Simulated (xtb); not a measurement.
Geometry relaxation of CH5ClGe (part 1 of 3)

CH5ClGe, SMILES [H][Ge]([H])([CH3])[Cl], computed with GFN2-xTB, ALPB solvent ch2cl2 (xtb 6.7.1).

The geometry was optimised with GFN2-xTB.

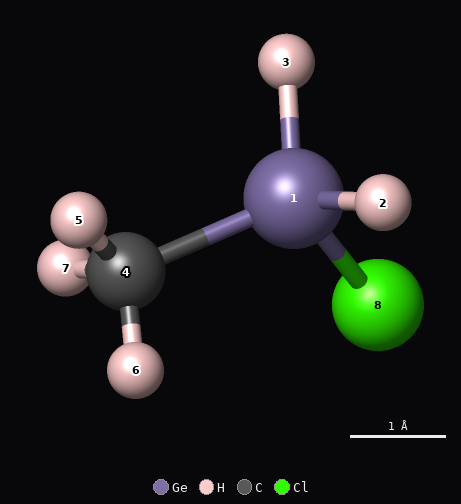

Fig. 1: The structure as given in the input (ball-and-stick view, seen at a tilt; atoms are numbered from 1 in the order of the input). Sticks mark near contacts.

Input file (mol.coord):
```
$coord
      0.911736163348     -1.282046894730      0.658153814685  ge
      0.935849068698     -1.422661415663      3.511375701212  h
      3.617616103939     -1.443089355070     -0.243793567338  h
     -0.858975009949      1.733767027560     -0.622910422460  c
      0.037246501916      3.459313746479      0.032182035902  h
     -2.813178589947      1.732179657616      0.013757206187  h
     -0.856612852293      1.738056705863     -2.678214350126  h
     -0.973700282975     -4.515462780271     -0.670550418062  cl
$end
```

File detailed.inp:
```
$chrg 0
$spin 0
$gbsa
   gbsagrid=vtight
$end
```

Machine: 1 thread of Intel Xeon @ 2.70GHz, 189 GiB of memory available, shared host.

Launch command:
```bash
xtb mol.coord --gfn 2 --alpb ch2cl2 --opt --input detailed.inp | tee xtb.out
```

Log:
```
* xtb version 6.7.1
   ID    Z sym.   atoms
    1   32 ge     1
    2    1 h      2, 3, 5-7
    3    6 c      4
    4   17 cl     8

           -------------------------------------------------
          |                Calculation Setup                |
           -------------------------------------------------

          program call               : xtb mol.coord --gfn 2 --alpb ch2cl2 --opt --input detailed.inp
          coordinate file            : mol.coord
          omp threads                :                     1

########################################################################
[WARNING] Please study the warnings concerning your input carefully
-1- readin_getIntValue: could not parse 'vtight'
########################################################################

           -------------------------------------------------
          |                 G F N 2 - x T B                 |
           -------------------------------------------------

      * Hamiltonian:
        H0-scaling (s, p, d)           1.850000    2.230000    2.230000
        zeta-weighting                 0.500000
      * Dispersion:
        s8                             2.700000
        a1                             0.520000
        a2                             5.000000
        s9                             5.000000
      * Repulsion:
        kExp                           1.500000    1.000000
        rExp                           1.000000
      * Coulomb:
        alpha                          2.000000
        third order                    shell-resolved
        anisotropic                    true
        a3                             3.000000
        a5                             4.000000
        cn-shift                       1.200000
        cn-exp                         4.000000
        max-rad                        5.000000

      * Solvation model:               ALPB
        Solvent                        ch2cl2
        Parameter file                 internal GFN2-xTB/ALPB
        Dielectric constant                8.9300E+00
        Reference state                gsolv [1 M gas/solution]
        Free energy shift                  4.1487E-03 Eh       2.6033E+00 kcal/mol
        Temperature                        2.9815E+02 K
        Density                            1.3300E+00 kg/L
        Solvent mass                       8.4930E+01 g/mol
        Interaction kernel             P16
        Born radius scaling (c1)           1.5691E+00
        Born radii integrator          GBOBC
        Born offset                        0.0000E+00 a0       0.0000E+00 AA
        H-bond correction              false
        Ion screening                  false
        Surface tension                    1.0000E-05 Eh       1.5569E+01 dyn/cm
        Grid points                               230 per atom

          ...................................................
          :                      SETUP                      :
          :.................................................:
          :  # basis functions                  29          :
          :  # atomic orbitals                  27          :
          :  # shells                           13          :
          :  # electrons                        20          :
          :  max. iterations                   250          :
          :  Hamiltonian                  GFN2-xTB          :
          :  restarted?                      false          :
          :  GBSA solvation                   true          :
          :  PC potential                    false          :
          :  electronic temp.          300.0000000     K    :
          :  accuracy                    1.0000000          :
          :  -> integral cutoff          0.2500000E+02      :
          :  -> integral neglect         0.1000000E-07      :
          :  -> SCF convergence          0.1000000E-05 Eh   :
          :  -> wf. convergence          0.1000000E-03 e    :
          :  Broyden damping             0.4000000          :
          :  net charge                          0          :
          :  unpaired electrons                  0          :
          ...................................................

 iter      E             dE          RMSdq      gap      omega  full diag
   1    -11.2096109 -0.112096E+02  0.429E+00    7.00       0.0  T
   2    -11.2071781  0.243276E-02  0.627E+00    8.26       1.0  T
   3    -11.2801889 -0.730108E-01  0.296E+00    7.86       1.0  T
   4    -11.2789234  0.126549E-02  0.165E+00    7.91       1.0  T
   5    -11.2851105 -0.618712E-02  0.258E-01    7.73       1.0  T
   6    -11.2850472  0.633962E-04  0.218E-01    7.71       1.0  T
   7    -11.2851349 -0.877777E-04  0.288E-02    7.73       1.2  T
   8    -11.2851366 -0.164481E-05  0.117E-02    7.73       3.0  T
   9    -11.2851370 -0.391405E-06  0.727E-03    7.73       4.9  T
  10    -11.2851371 -0.968545E-07  0.392E-03    7.73       9.0  T
  11    -11.2851371 -0.145371E-07  0.113E-03    7.73      31.3  T
  12    -11.2851371 -0.194858E-08  0.727E-04    7.73      48.7  T
  13    -11.2851371 -0.169503E-08  0.185E-04    7.73     191.6  T

   *** convergence criteria satisfied after 13 iterations ***

         #    Occupation            Energy/Eh            Energy/eV
      -------------------------------------------------------------
         1        2.0000           -1.0519832             -28.6259
       ...           ...                  ...                  ...
         4        2.0000           -0.4865232             -13.2390
         5        2.0000           -0.4860543             -13.2262
         6        2.0000           -0.4563240             -12.4172
         7        2.0000           -0.4543643             -12.3639
         8        2.0000           -0.4515326             -12.2868
         9        2.0000           -0.4248404             -11.5605
        10        2.0000           -0.4204348             -11.4406 (HOMO)
        11                         -0.1363694              -3.7108 (LUMO)
        12                         -0.1015811              -2.7642
        13                         -0.0782427              -2.1291
        14                         -0.0661142              -1.7991
        15                          0.0228892               0.6228
       ...                                ...                  ...
        27                          1.1769811              32.0273
      -------------------------------------------------------------
                  HL-Gap            0.2840654 Eh            7.7298 eV
             Fermi-level           -0.2784021 Eh           -7.5757 eV

 SCC (total)                   0 d,  0 h,  0 min,  0.010 sec
 SCC setup                      ...        0 min,  0.000 sec (  3.265%)
 Dispersion                     ...        0 min,  0.000 sec (  0.477%)
 classical contributions        ...        0 min,  0.000 sec (  0.139%)
 integral evaluation            ...        0 min,  0.001 sec ( 13.597%)
 iterations                     ...        0 min,  0.005 sec ( 55.461%)
 molecular gradient             ...        0 min,  0.002 sec ( 25.477%)
 printout                       ...        0 min,  0.000 sec (  1.418%)

         :::::::::::::::::::::::::::::::::::::::::::::::::::::
         ::                     SUMMARY                     ::
         :::::::::::::::::::::::::::::::::::::::::::::::::::::
         :: total energy             -11.211844785998 Eh    ::
         :: total w/o Gsasa/hb       -11.206791666602 Eh    ::
         :: gradient norm              0.006202679104 Eh/a0 ::
         :: HOMO-LUMO gap              7.729813212766 eV    ::
         ::.................................................::
         :: SCC energy               -11.285134914590 Eh    ::
         :: -> isotropic ES            0.001461806512 Eh    ::
         :: -> anisotropic ES          0.001054891343 Eh    ::
         :: -> anisotropic XC          0.003604587645 Eh    ::
         :: -> dispersion             -0.003940706152 Eh    ::
         :: -> Gsolv                  -0.006433905909 Eh    ::
         ::    -> Gelec               -0.001380786514 Eh    ::
         ::    -> Gsasa               -0.009201816757 Eh    ::
         ::    -> Ghb                  0.000000000000 Eh    ::
         ::    -> Gshift               0.004148697361 Eh    ::
         :: repulsion energy           0.073290128593 Eh    ::
         :: add. restraining           0.000000000000 Eh    ::
         :: total charge              -0.000000000000 e     ::
         :::::::::::::::::::::::::::::::::::::::::::::::::::::

      -----------------------------------------------------------
     |                   =====================                   |
     |                        A N C O P T                        |
     |                   =====================                   |
     |               Approximate Normal Coordinate               |
     |                Rational Function Optimizer                |
      -----------------------------------------------------------
      -----------------------------------------------------------
     |                   =====================                   |
     |                        A N C O P T                        |
     |                   =====================                   |
     |               Approximate Normal Coordinate               |
     |                Rational Function Optimizer                |
      -----------------------------------------------------------

          ...................................................
          :                      SETUP                      :
          :.................................................:
          :   optimization level            normal          :
          :   max. optcycles                   200          :
          :   ANC micro-cycles                  20          :
          :   degrees of freedom                18          :
          :.................................................:
          :   RF solver                   davidson          :
          :   write xtbopt.log                true          :
          :   linear?                        false          :
          :   energy convergence         0.5000000E-05 Eh   :
          :   grad. convergence          0.1000000E-02 Eh/α :
          :   maxmium RF displ.          1.0000000          :
          :   Hlow (freq-cutoff)         0.1000000E-01      :
          :   Hmax (freq-cutoff)         5.0000000          :
          :   S6 in model hess.         20.0000000          :
          ...................................................

generating ANC from exact Hessian ...
Using Lindh-Hessian (1995)
 Shifting diagonal of input Hessian by    6.9095798618949659E-003
 Lowest  eigenvalues of input Hessian
    0.000000    0.000000    0.000000    0.000000    0.000000    0.000000
    0.010000    0.010514    0.013468    0.014728    0.016380    0.020647
    0.034675    0.034868    0.082466    0.126942    0.127591    0.195949
 Highest eigenvalues
    0.327195    0.422968    0.479183    0.810234    1.076338    1.083230

........................................................................
.............................. CYCLE    1 ..............................
........................................................................

 iter      E             dE          RMSdq      gap      omega  full diag
   1    -11.2851371 -0.112851E+02  0.368E-05    7.73       0.0  T
   2    -11.2851371 -0.143885E-12  0.164E-05    7.73    2154.2  T
   3    -11.2851371  0.161648E-12  0.131E-05    7.73    2689.8  T
     SCC iter.                  ...        0 min,  0.002 sec
     gradient                   ...        0 min,  0.002 sec
 * total energy  :   -11.2118448 Eh     change       -0.1299938E-10 Eh
   gradient norm :     0.0062017 Eh/α   predicted     0.0000000E+00 (-100.00%)
   displ. norm   :     0.0708824 α      lambda       -0.2137355E-03
   maximum displ.:     0.0626958 α      in ANC's #5, #12, #2, ...

........................................................................
.............................. CYCLE    2 ..............................
........................................................................

 iter      E             dE          RMSdq      gap      omega  full diag
   1    -11.2846245 -0.112846E+02  0.424E-01    7.68       0.0  T
   2    -11.2846419 -0.174149E-04  0.211E-01    7.69       1.0  T
   3    -11.2846412  0.736676E-06  0.870E-02    7.68       1.0  T
   4    -11.2846427 -0.149574E-05  0.170E-02    7.69       2.1  T
   5    -11.2846425  0.122763E-06  0.264E-02    7.68       1.3  T
   6    -11.2846437 -0.119661E-05  0.602E-03    7.69       5.9  T
   7    -11.2846438 -0.312842E-07  0.183E-03    7.69      19.3  T
   8    -11.2846438 -0.459882E-08  0.144E-03    7.69      24.6  T
   9    -11.2846438 -0.318914E-08  0.278E-04    7.69     127.4  T
  10    -11.2846438 -0.123848E-09  0.125E-04    7.69     283.1  T
     SCC iter.                  ...        0 min,  0.003 sec
     gradient                   ...        0 min,  0.002 sec
 * total energy  :   -11.2119200 Eh     change       -0.7518411E-04 Eh
   gradient norm :     0.0016669 Eh/α   predicted    -0.1074052E-03 (  42.86%)
   displ. norm   :     0.0564078 α      lambda       -0.5007344E-04
   maximum displ.:     0.0433622 α      in ANC's #5, #8, #2, ...

........................................................................
.............................. CYCLE    3 ..............................
........................................................................

 iter      E             dE          RMSdq      gap      omega  full diag
   1    -11.2843880 -0.112844E+02  0.218E-01    7.59       0.0  T
   2    -11.2843898 -0.186144E-05  0.127E-01    7.59       1.0  T
   3    -11.2843901 -0.240730E-06  0.276E-02    7.59       1.3  T
   4    -11.2843906 -0.543616E-06  0.167E-02    7.59       2.1  T
   5    -11.2843910 -0.402237E-06  0.111E-02    7.59       3.2  T
   6    -11.2843912 -0.185436E-06  0.114E-02    7.59       3.1  T
   7    -11.2843915 -0.274751E-06  0.233E-03    7.60      15.2  T
   8    -11.2843915 -0.249382E-08  0.133E-03    7.60      26.6  T
   9    -11.2843915 -0.206577E-08  0.301E-04    7.60     117.6  T
  10    -11.2843915 -0.163860E-09  0.111E-04    7.60     319.5  T
     SCC iter.                  ...        0 min,  0.003 sec
     gradient                   ...        0 min,  0.002 sec
 * total energy  :   -11.2119239 Eh     change       -0.3889024E-05 Eh
   gradient norm :     0.0016736 Eh/α   predicted    -0.2507184E-04 ( 544.68%)
   displ. norm   :     0.0248085 α      lambda       -0.2221650E-04
   maximum displ.:     0.0179996 α      in ANC's #5, #8, #6, ...

........................................................................
.............................. CYCLE    4 ..............................
........................................................................

 iter      E             dE          RMSdq      gap      omega  full diag
   1    -11.2846068 -0.112846E+02  0.834E-02    7.66       0.0  T
   2    -11.2846070 -0.204591E-06  0.521E-02    7.65       1.0  T
   3    -11.2846057  0.131322E-05  0.230E-02    7.66       1.5  T
   4    -11.2846074 -0.169263E-05  0.640E-03    7.65       5.5  T
   5    -11.2846074 -0.424215E-07  0.715E-03    7.65       4.9  T
   6    -11.2846074 -0.419008E-07  0.588E-03    7.65       6.0  T
   7    -11.2846075 -0.923389E-07  0.756E-04    7.65      46.8  T
   8    -11.2846075 -0.147818E-09  0.343E-04    7.65     102.9  T
     SCC iter.                  ...        0 min,  0.003 sec
     gradient                   ...        0 min,  0.002 sec
 * total energy  :   -11.2119400 Eh     change       -0.1614071E-04 Eh
   gradient norm :     0.0002716 Eh/α   predicted    -0.1110985E-04 ( -31.17%)
   displ. norm   :     0.0100411 α      lambda       -0.9611880E-06
   maximum displ.:     0.0060941 α      in ANC's #2, #5, #6, ...

........................................................................
.............................. CYCLE    5 ..............................
........................................................................
```

Cost: the xtb run behind this (8 atoms in its input) took 0.12 s on one thread of Intel Xeon at 2.7 GHz. The machine was shared, so the time is rough.
